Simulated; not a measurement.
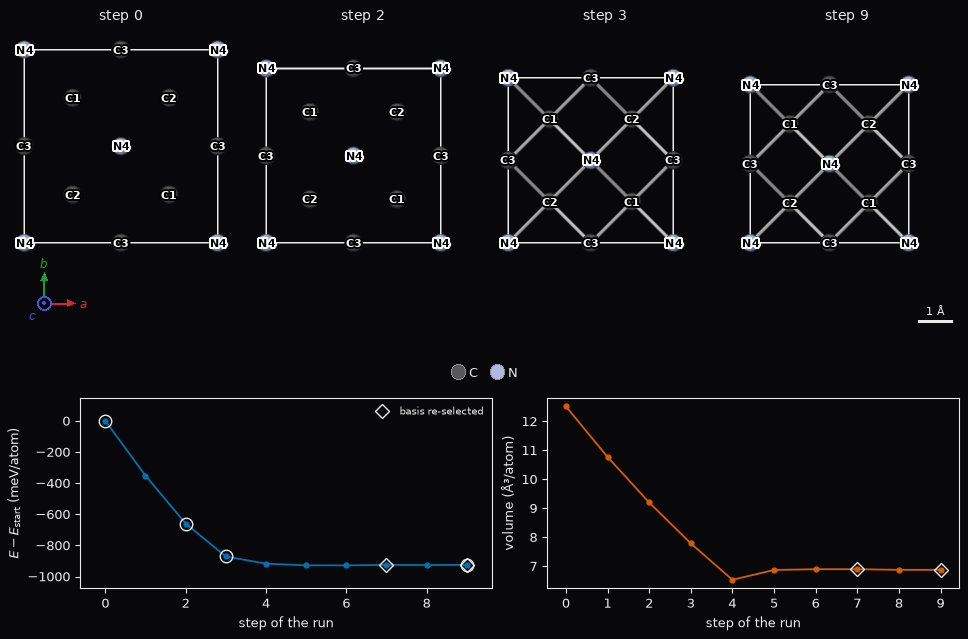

Frames of a relaxation of a crystal of C₃N (a generated structure, set up in Fm-3m) (coarse preliminary run), marked on the history of the run. Style: ball-and-stick. Shown: the conventional cell (4 times the calculation's cell), along the c axis. Lengths and directions refer to the drawn axes.

All numbers below come from DFT PBE, scalar-relativistic, plane waves, PAW.

Input file:
```yaml
crystal:
  lattice:
    - [0.0, 2.92515937, 2.92515937]
    - [2.92515937, 0.0, 2.92515937]
    - [2.92515937, 2.92515937, 0.0]
  atoms:
    - { symbol: C, position: [0.25, 0.25, 0.25] }
    - { symbol: C, position: [0.75, 0.75, 0.75] }
    - { symbol: C, position: [0.5, 0.5, 0.5] }
    - { symbol: "N", position: [0.0, 0.0, 0.0] }
basis:
  ecutwfc: 420
kpoints:
  mp_grid: { grid: [6, 6, 6] }
hamiltonian:
  xc: pbe
scf:
  occupations: { method: gaussian, width: 0.1 }
  lower_state_search: "off"
output:
  forces: true
  stress: true
  eigenvalues: true
relax:
  adjacent_minimum: "off"
  f_tol: 0.04
  max_steps: 70
  cell: { stress_tol: 0.4 }
```

Run as
```bash
dft run input.yaml --threads 1 --pin off --max-ram 2560MiB --backend cpu --events-out ev --progress --plain --runs-dir out
```

Question: What happens along the run?

Answer: After 7 accepted moves (9 points after the start) the energy has fallen by 926 meV per atom. All forces vanish by symmetry, so only the cell relaxes. The pressure goes from −31.50 to 0.01 GPa. At 2 points the geometry stayed and the basis and grid were re-selected for the new cell (energy shift of 2.6 meV per atom at most each time). The atoms keep their places relative to the cell (all moves are under 0.005 Å). Cell: a = b = c 5.850 → 4.791 Å (−18.1 %). Volume −45.1 %. Among the contacts that change: C1–N4 2.533 → 2.075 Å, C1–C3 2.533 → 2.075 Å. The space group stays Fm-3m (No. 225). The run took 8.3 s on 1 thread of Arm Neoverse V1, with other jobs on the host, peak memory 0.29 GiB. Energy changes below include the shifts from bases selected anew. From step 0 to 2: volume −26.5 %, energy −660 meV per atom. From step 2 to 3: volume −15.3 %, energy −212 meV per atom. From step 3 to 9: volume −11.7 %, energy −54.4 meV per atom.

```csv
step,"E − E(0), meV/atom","pressure, GPa","volume, Å³/atom",note
0,0.00,-31.50,12.515,
1,-351.83,-32.28,10.772,
2,-659.52,-28.29,9.199,
3,-871.42,-17.40,7.788,
4,-917.32,11.36,6.528,
5,-928.34,0.71,6.868,
6,-928.31,0.00,6.894,
7,-925.75,-0.57,6.894,"same geometry, new basis"
8,-925.87,0.02,6.873,
9,-925.82,0.01,6.873,"same geometry, new basis"
```
